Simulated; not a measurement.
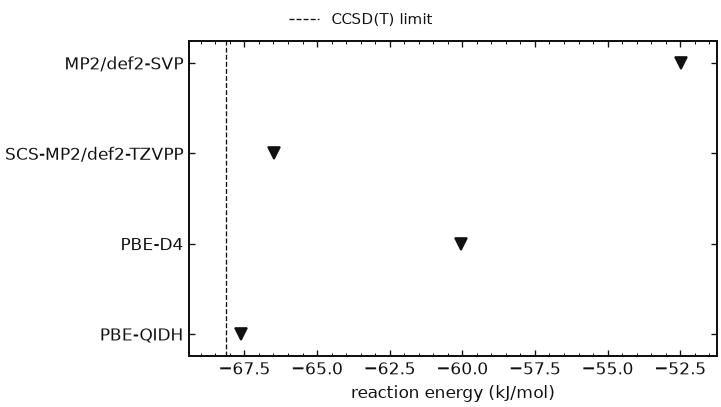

Electronic reaction energy of C₂H₇NO (CC(N)O) + H₂ ([H][H]) → C₂H₇N (CCN) + H₂O (O) (SMILES in brackets) at several levels (functionals in def2-TZVPP unless a basis is named), isolated molecules at PBE0-D4 triple-zeta geometries, minima by their frequencies, no zero-point or thermal terms. The line is frozen-core CCSD(T) at the basis limit (MP2 extrapolated from triple and quadruple zeta, plus CCSD(T) less MP2 in a smaller set). PBE-QIDH holds a correlation term that converges slowly with the basis, so part of the distance to the limit is basis error. No dispersion term is added to PBE-QIDH. The distance of MP2/def2-SVP and SCS-MP2/def2-TZVPP to the limit includes basis error.

What range do the values span, the line included?

From −68.1 kJ/mol (CCSD(T) limit) to −52.5 kJ/mol (MP2/def2-SVP).

Give the values.

| level | kJ/mol | less CCSD(T) limit |
| --- | --- | --- |
| MP2/def2-SVP | −52.5 | 15.7 |
| SCS-MP2/def2-TZVPP | −66.5 | 1.7 |
| PBE-D4 | −60.0 | 8.1 |
| PBE-QIDH | −67.6 | 0.5 |
| CCSD(T) limit | −68.1 | 0.0 |
